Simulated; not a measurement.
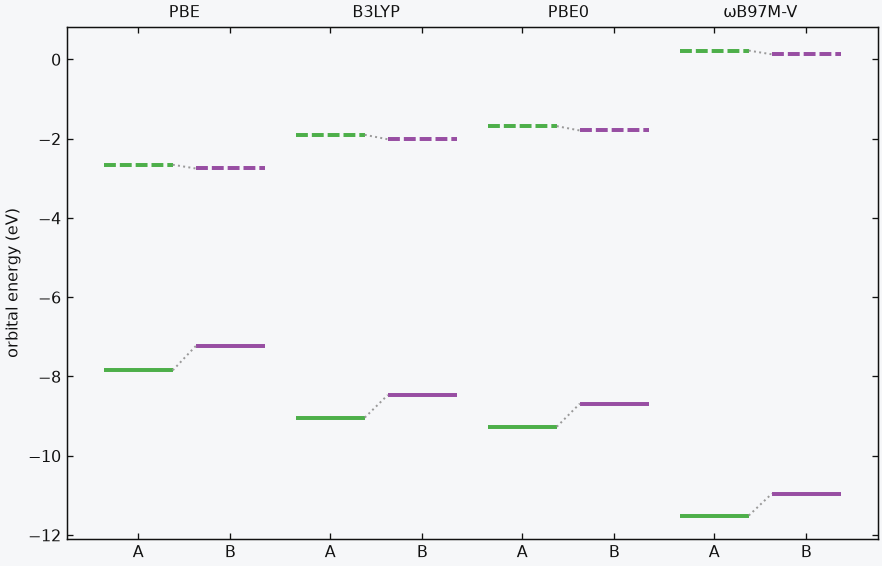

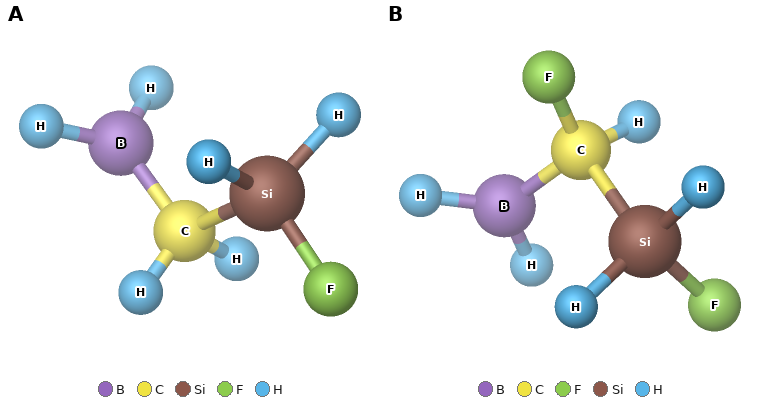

One change: A, CH₆BFSi (SMILES BC[SiH2]F), becomes B, CH₅BF₂Si (SMILES B[C@@H](F)[SiH2]F). H on C is replaced by F. HOMO (solid) and LUMO (dashed) computed in def2-TZVPP at PBE0-D4/def2-TZVP geometries, both minima by their frequencies, gas phase. Empty levels above zero depend strongly on the basis.

What does the change do to HOMO and LUMO?

Answer. PBE: the HOMO rises by 0.61 eV, the LUMO falls by 0.09 eV, and the separation goes from 5.19 to 4.48 eV. B3LYP: the HOMO rises by 0.57 eV, the LUMO falls by 0.11 eV, and the separation goes from 7.13 to 6.45 eV. PBE0: the HOMO rises by 0.58 eV, the LUMO falls by 0.11 eV, and the separation goes from 7.58 to 6.89 eV. ωB97M-V: the HOMO rises by 0.55 eV, the LUMO falls by 0.09 eV, and the separation goes from 11.73 to 11.09 eV.

Do the functionals agree on the effect?

Answer. They agree on the direction for both levels; the HOMO shift lies between 0.55 and 0.61 eV and the LUMO shift between −0.11 and −0.09 eV, while the separations themselves differ by up to 6.6 eV between functionals.

Caveats: one conformer of each flexible molecule.
